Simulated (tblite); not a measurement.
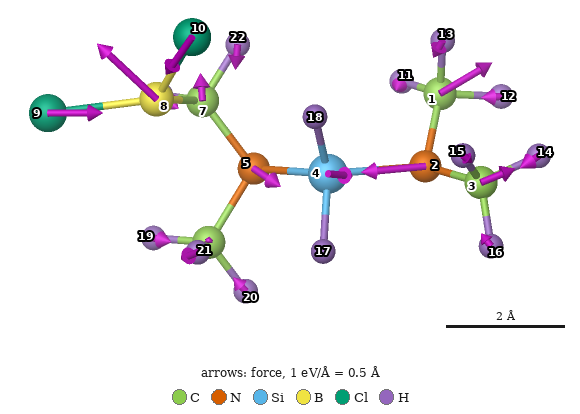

Starting geometry of C₄H₁₃BCl₂N₂Si with the computed forces as purple arrows. Style: ball-and-stick. Shown face on.

The calculation used GFN2-xTB geometry optimisation, gas phase in tblite. 

> Is this structure relaxed? If not, where do the atoms go?

It isn't relaxed: the largest force vector, on the B atom, is 2.88 eV/Å. The final displacements have little in common with the starting forces (cosine between the two patterns 0.24). Over 135 geometry steps the energy falls by 141.0 kJ/mol. The largest move after the best rigid fit is that of an H atom, 1.30 Å. Largest moves by element: H 1.30 Å, Cl 0.55 Å, N 0.55 Å, Si 0.44 Å, C 0.40 Å, B 0.27 Å. Among the contacts that change: B–Cl 1.859 → 1.719 Å, N–Si 1.790 → 1.720 Å, C–H 1.130 → 1.094 Å, C–N 1.473 → 1.438 Å. Bond angles that change, for instance: Si–N–C 105.2° → 122.8°, C–N–Si 108.5° → 119.6°, C–N–Si 113.7° → 124.5°. Cost: 1.6 s on 1 thread of Arm Neoverse V2, with other jobs on the host.
